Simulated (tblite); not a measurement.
# CH4F2NOTa (SMILES C[O][Ta](=[NH])([F])[F]) at IPEA1-xTB

Wanted: a geometry optimisation of CH4F2NOTa. 

Program for the calculation: tblite 0.8.0.

6 further runs of the same task are left out: 6 set aside as unsound or not needed.

## Step 1: The molecule

CH4F2NOTa: 10 atoms, total charge 0, spin state singlet. As SMILES, `C[O][Ta](=[NH])([F])[F]`. The shape comes from a force field and isn't a relaxed structure. This is one conformer, not always the lowest. The run starts from this shape.

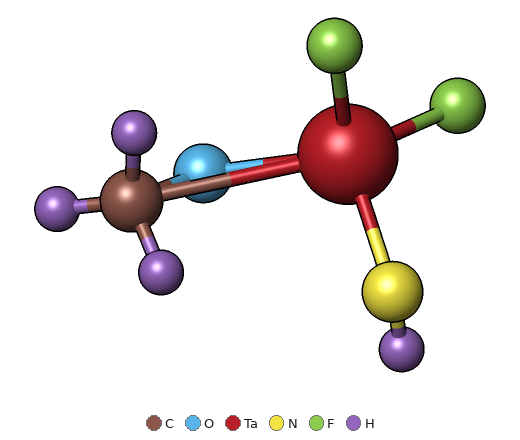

Viewed from a chosen angle; carbon brown, oxygen blue, tantalum red, nitrogen yellow, fluorine green, hydrogen purple.

## Step 2: A geometry optimisation at IPEA1-xTB

Contents of xtb_job.py:

```python
"""IPEA1-xTB geometry optimisation"""
import json
import numpy as np
from tblite.interface import Calculator
from scipy.optimize import minimize

symbols = ["C", "O", "Ta", "N", "F", "F", "H", "H", "H", "H"]
numbers = np.array([6, 8, 73, 7, 9, 9, 1, 1, 1, 1])
positions = np.array([
    [-0.007100, -1.653900, 0.435700],
    [-1.040000, -0.861700, -0.224000],
    [-0.404900, 1.162300, -0.060800],
    [1.392400, 1.402700, -1.059000],
    [-1.837000, 2.443500, -0.851800],
    [-0.048300, 1.638600, 1.980900],
    [-0.304300, -2.680800, 0.396000],
    [0.957600, -1.445900, -0.092300],
    [0.029900, -1.263000, 1.522300],
    [1.344800, 1.207000, -2.044000],
]) / 0.52917721

calculator = Calculator("IPEA1-xTB", numbers, positions, charge=0, uhf=0)
calculator.set("verbosity", 0)
calculator.set("accuracy", 0.01)
last, frames, energies, grads = [None], [], [], []

def fun(x):
    calculator.update(x.reshape(-1, 3))
    last[0] = calculator.singlepoint(last[0])
    return float(last[0].get('energy')), last[0].get('gradient').ravel()

def show(x):
    e, g = fun(x)
    frames.append(x.reshape(-1, 3).tolist())
    energies.append(e)
    grads.append(g.reshape(-1, 3).tolist())
    print(f"{len(energies) - 1:4d} {e:16.9f} {np.abs(g).max():12.3e} {np.linalg.norm(g):12.3e}")

print("step      energy/Eh       max grad     grad norm")
show(positions.ravel())
opt = minimize(fun, positions.ravel(), jac=True, method="BFGS", callback=show, options={"gtol": 3e-05, "maxiter": 500})
print("converged:", opt.success, "-", opt.message)
fun(opt.x)
wfn = last[0]
final = opt.x.reshape(-1, 3)
print("final geometry (angstrom)")
for s, p in zip(symbols, final * 0.529177210903):
    print(f"{s:<2} {p[0]:12.6f} {p[1]:12.6f} {p[2]:12.6f}")
print(f"Total energy: {wfn.get('energy') * 27.211386:.8f} eV")
eps = np.atleast_2d(wfn.get("orbital-energies")) * 27.211386
occ = np.atleast_2d(wfn.get("orbital-occupations"))
filled = occ.sum(axis=0) if eps.shape[0] == 1 else occ[0]
homo = np.nonzero(filled > 0.5)[0].max()
print("  MO   occupation   energy/eV")
for i in range(max(0, homo - 4), min(eps.shape[1], homo + 5)):
    print(f"{i + 1:4d} {filled[i]:10.4f} {eps[0, i]:12.4f}")
mu = wfn.get("dipole") * 2.541746
print(f"dipole: {np.linalg.norm(mu):.4f} D, components " + " ".join(f"{c:.4f}" for c in mu))
q = wfn.get("charges")
print("Charges:", " ".join(f"{s}{i + 1}={c:+.4f}" for i, (s, c) in enumerate(zip(symbols, q))))
out = {k: np.asarray(wfn.get(k)).tolist() for k in ("energy", "gradient", "charges", "dipole", "orbital-energies", "orbital-occupations")}
out.update(symbols=symbols, positions=(positions * 0.529177210903).tolist(), final=final.tolist(), frames=frames, step_energies=energies, grads=grads, success=bool(opt.success))
json.dump(out, open("results.json", "w"))
```

Run with:

```sh
$ python xtb_job.py
```

Standard output:

```text
step      energy/Eh       max grad     grad norm
   0    -26.207744550    1.133e-01    1.835e-01
   1    -26.236573412    1.025e-01    1.478e-01
   2    -26.279994601    5.924e-02    1.428e-01
   3    -26.305292508    1.267e-01    2.229e-01
   4    -26.330353193    5.102e-02    1.031e-01
   5    -26.337981933    1.911e-02    4.986e-02
   6    -26.340848076    1.962e-02    4.993e-02
   7    -26.345623582    2.173e-02    5.356e-02
   8    -26.352331502    2.030e-02    4.698e-02
   9    -26.354999752    1.763e-02    4.401e-02
  10    -26.357074503    1.615e-02    3.945e-02
  11    -26.360331869    2.062e-02    3.992e-02
  12    -26.363990239    2.005e-02    4.180e-02
  13    -26.365237434    1.135e-02    2.735e-02
  14    -26.366409597    8.794e-03    2.168e-02
  15    -26.367061175    1.037e-02    2.075e-02
[... 61 lines of this table left out ...]
  77    -26.389643298    1.266e-04    2.686e-04
  78    -26.389643420    9.764e-05    2.237e-04
  79    -26.389643501    8.102e-05    2.106e-04
  80    -26.389643591    7.056e-05    2.090e-04
  81    -26.389643698    6.933e-05    1.877e-04
  82    -26.389643773    5.934e-05    1.183e-04
  83    -26.389643796    3.436e-05    5.263e-05
  84    -26.389643800    1.424e-05    2.994e-05
converged: True - Optimization terminated successfully.
final geometry (angstrom)
C     -0.107427    -1.835258     0.577983
O     -0.203078    -0.485358     0.303950
Ta    -0.232756     1.229656    -0.121375
N      0.982954     1.836924    -1.301878
F     -1.856002     1.540339    -0.857313
F      0.054853     2.137402     1.417019
H     -1.021476    -2.339833     0.250219
H      0.750832    -2.269493     0.053729
H      0.018549    -1.980579     1.655233
H      1.696651     2.114999    -1.974567
Total energy: -718.09878385 eV
  MO   occupation   energy/eV
  15     2.0000     -14.1860
  16     2.0000     -13.7065
  17     2.0000     -13.4723
  18     2.0000     -12.3348
  19     2.0000     -12.2106
  20     0.0000      -7.2609
  21     0.0000      -6.8457
  22     0.0000      -5.7420
  23     0.0000      -5.6264
dipole: 4.9791 D, components 0.1217 -4.8398 1.1632
Charges: C1=+0.0415 O2=-0.2278 Ta3=+0.7721 N4=-0.3403 F5=-0.2906 F6=-0.2907 H7=+0.0576 H8=+0.0590 H9=+0.0573 H10=+0.1619
```

Run time: 3.3 s. Hardware: 1 thread of Intel Xeon at 2.50GHz (Skylake/Cascade Lake), shared host.

The path in brief:

```tsv
step	energy from the first frame kept (eV)	largest force (eV/Å)
0	0.0000	6.3481
4	-3.3364	2.7990
8	-3.9344	1.1869
12	-4.2517	1.1363
16	-4.3559	0.5803
20	-4.5164	0.7688
24	-4.6979	0.7609
28	-4.7887	0.6364
32	-4.8647	0.3992
36	-4.8989	0.2455
40	-4.9101	0.2555
44	-4.9258	0.1645
48	-4.9323	0.1213
52	-4.9374	0.1454
56	-4.9424	0.1074
60	-4.9456	0.0799
64	-4.9482	0.0883
68	-4.9494	0.0355
72	-4.9497	0.0119
76	-4.9497	0.0078
80	-4.9497	0.0057
84	-4.9497	0.0008
```

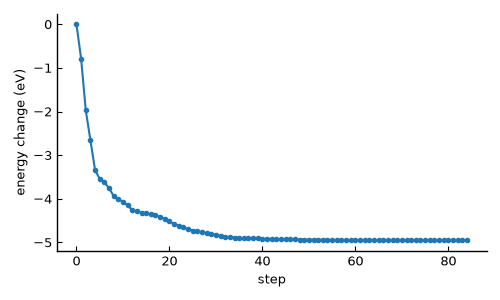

Energy along the run.

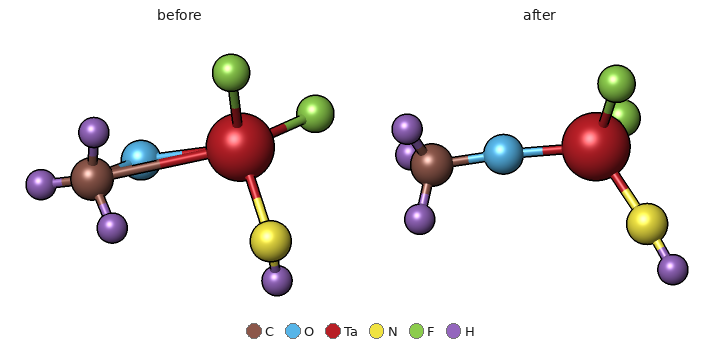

Before and after, at one scale.

After the run. Bond lengths: C1–O2 1.381 Å, O2–Ta3 1.767 Å, Ta3–N4 1.800 Å, Ta3–F5 1.809 Å, Ta3–F6 1.809 Å, C1–H7 1.094 Å, C1–H8 1.095 Å, C1–H9 1.094 Å, N4–H10 1.019 Å. Some angles: C1–O2–Ta3 176.1°, O2–Ta3–N4 118.3°, O2–Ta3–F5 106.2°, O2–Ta3–F6 106.2°, N4–Ta3–F5 106.3°, N4–Ta3–F6 106.3°, F5–Ta3–F6 113.7°, O2–C1–H7 109.5°, O2–C1–H8 110.3°, O2–C1–H9 109.5°.

## Step 3: Summary of results

Level: IPEA1-xTB.

| quantity | value |
| --- | --- |
| total energy at the end | -26.38964 Eh |
| dipole moment | 4.98 D |
| HOMO energy | -12.21 eV |
| LUMO energy | -7.26 eV |
| HOMO–LUMO gap | 4.95 eV |

At the final geometry: Bond lengths: C1–O2 1.381 Å, O2–Ta3 1.767 Å, Ta3–N4 1.800 Å, Ta3–F5 1.809 Å, Ta3–F6 1.809 Å, C1–H7 1.094 Å, C1–H8 1.095 Å, C1–H9 1.094 Å, N4–H10 1.019 Å. Some angles: C1–O2–Ta3 176.1°, O2–Ta3–N4 118.3°, O2–Ta3–F5 106.2°, O2–Ta3–F6 106.2°, N4–Ta3–F5 106.3°, N4–Ta3–F6 106.3°, F5–Ta3–F6 113.7°, O2–C1–H7 109.5°, O2–C1–H8 110.3°, O2–C1–H9 109.5°. The optimisation took 84 steps and changed the energy by -4.950 eV.
